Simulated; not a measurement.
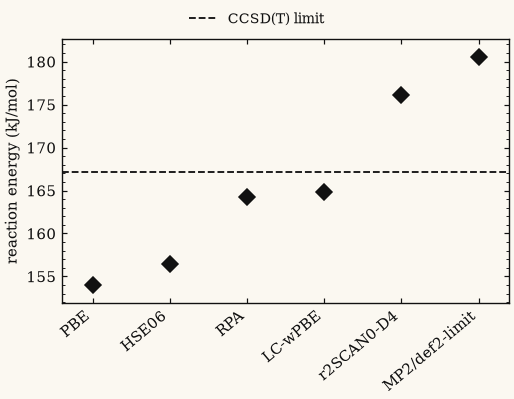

Electronic reaction energy of CH₅AlOS ([AlH2][O]CS) + CH₅AlO ([CH3][AlH][OH]) → CH₆Al₂O ([CH3][Al]([OH])[AlH2]) + CH₄OS (OCS) (SMILES in brackets) at several levels (functionals in def2-TZVPP unless a basis is named), isolated molecules at PBE0-D4 triple-zeta geometries, minima by their frequencies, no zero-point or thermal terms. The line is frozen-core CCSD(T) at the basis limit (MP2 extrapolated from triple and quadruple zeta, plus CCSD(T) less MP2 in a smaller set). RPA holds a correlation term that converges slowly with the basis, so part of the distance to the limit is basis error. No dispersion term is added to PBE, HSE06 and LC-wPBE.

> What range do the values span, the line included?

From 154.0 kJ/mol (PBE) to 180.5 kJ/mol (MP2/def2-limit).

> Give the values.

| level | kJ/mol | less CCSD(T) limit |
| --- | --- | --- |
| PBE | 154.0 | −13.1 |
| HSE06 | 156.5 | −10.7 |
| RPA | 164.3 | −2.9 |
| LC-wPBE | 164.8 | −2.3 |
| r2SCAN0-D4 | 176.1 | 8.9 |
| MP2/def2-limit | 180.5 | 13.4 |
| CCSD(T) limit | 167.2 | 0.0 |

Caveats: one conformer of each flexible molecule.
